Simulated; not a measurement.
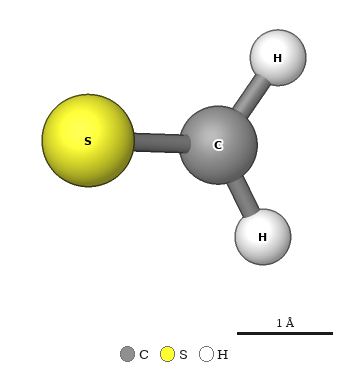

CH$_{2}$S, before the relaxation. Style: ball-and-stick. Shown at a tilt.

The run was meant to prepare an end point of a later path (hydrogen shift) calculation, from a guessed geometry; whether the relaxed structure still is that end point isn't judged here.

All numbers below come from RKS B3LYP/def2-SVP.

Input file:
```yaml
crystal:
  periodic: [false, false, false]
  atoms:
    - { symbol: C, position_ang: [-0.0674, -0.0882, -0.0338] }
    - { symbol: S, position_ang: [1.3628, 0.4619, 0.5313] }
    - { symbol: H, position_ang: [-1.0201, -0.1907, 0.5985] }
    - { symbol: H, position_ang: [-0.2198, -0.2433, -1.1163] }
basis:
  gaussian: { orbitals: def2-SVP }
hamiltonian:
  xc: b3lyp
relax:
  f_tol: 0.02
  max_steps: 50
```

Launched with:
```bash
dft run input.yaml --threads 1 --pin off --max-ram 2048MiB --backend cpu --events-out ev --progress --plain --runs-dir out
```

Q: Where does the relaxation end?

A: H3 moves most after the best rigid fit: 0.052 Å. By element the largest moves are H 0.052 Å, C 0.044 Å, S 0.035 Å. Near-neighbour distances that change, for instance: C1–H3 1.148 → 1.102 Å, C1–S2 1.633 → 1.613 Å. Among the angles between lasting bonds that change: S2–C1–H4 120.5° → 122.5°. Over 4 accepted moves (5 points after the start) the energy falls by 6.07 kJ/mol. Largest force component: 1.2 eV/Å at the start, 0.004 eV/Å at the end. The line search rejected the trial step at point 1 of the run, counted from 0.

History of the run:

```tsv
step	E − E(0), kJ/mol	largest force component, eV/Å	note
0	0.00	1.2278	
1	19.84	2.4013	rejected
2	-1.49	0.9343	
3	-5.38	0.7302	
4	-6.07	0.0431	
5	-6.07	0.0040
```

Final geometry:

```xyz
4

C    -0.0801   -0.0477   -0.0442
S     1.3373    0.4452    0.5480
H    -0.9692   -0.1945    0.5902
H    -0.2325   -0.2632   -1.1142
```

The end point in the same view:

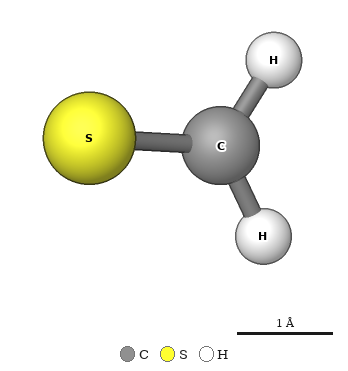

The B3LYP/def2-SVP relaxation behind this (4 atoms in its input) took 4.9 s of wall time on one thread of Arm Neoverse V1, with a peak memory of 0.096 GiB. The host was shared with other jobs. The program was a development build.
